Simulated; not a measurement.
# Vibrational modes of GeBr₂

GeBr₂ (space group P3̄m1, No. 164), with a = 3.921 Å and c = 6.112 Å. The arrows show how the atoms move in three of the vibrations at the zone centre; half a period later all arrows turn round. Modes computed with LDA by linear response (a plane-wave cutoff of 420 eV and 9 × 9 × 6 k-points), at the computed lattice constants.

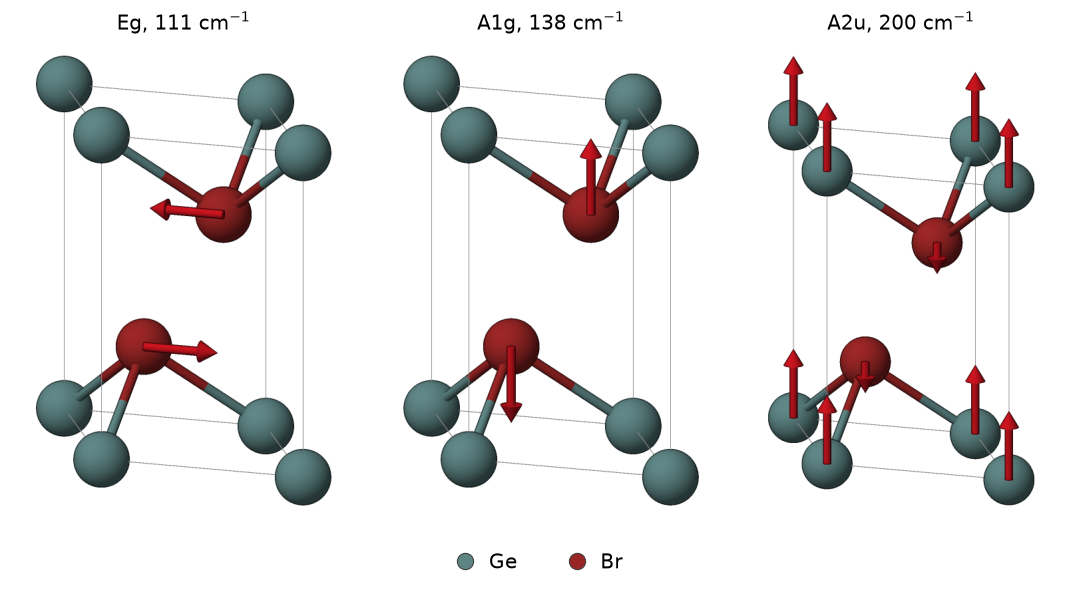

The Eg mode at 111 cm⁻¹ is twofold, so the motion can also point elsewhere; in it only Br atoms move. It absorbs no infrared light. The A1g mode at 138 cm⁻¹: the Ge atom stays at rest and the Br atoms move. It absorbs no infrared light. The A2u mode at 200 cm⁻¹: Ge has 69 % of the kinetic energy. It absorbs infrared light. For polar vibrations these are the transverse frequencies; the longitudinal partner, which the crystal's own electric field lifts, lies higher.

This is a hypothetical crystal: its structure was drawn up for calculations, not measured.

Cost of the run (DFPT phonons, LDA, GeBr2, 3 atoms, k-mesh 9×9×6, cutoff 420 eV): 2.3 min of wall time on 2 threads of Arm Neoverse V2, shared host.
